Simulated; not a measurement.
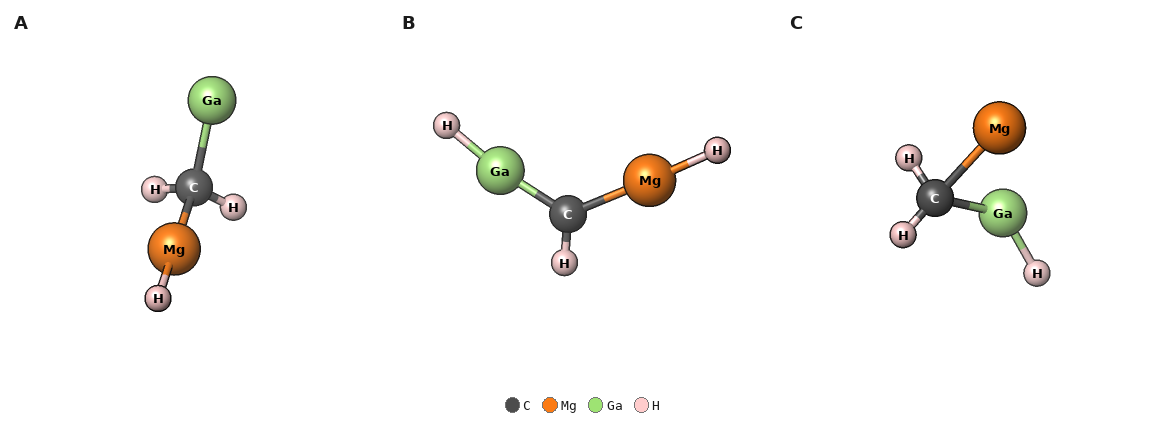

3 stationary structures of one formula. Geometries: PBE0-D4/def2-TZVP. Electronic energies: RHF-CCSD(T) (frozen core)/def2-TZVPP, without zero-point energy. No frequency run is at hand to confirm each as a minimum.

> Which is lowest in energy, and by how much?

A is lowest (Cs); C lies 92.5 kJ/mol above it (C1), B lies 127.8 kJ/mol above it (Cs).

Cost: 3 timed runs behind this (CCSD(T)/def2-TZVPP; inputs of 6 atoms) needed 29 to 33 s of wall time each, on 2 threads of Arm Neoverse V2. The hosts were shared with other jobs. The program was a development build.
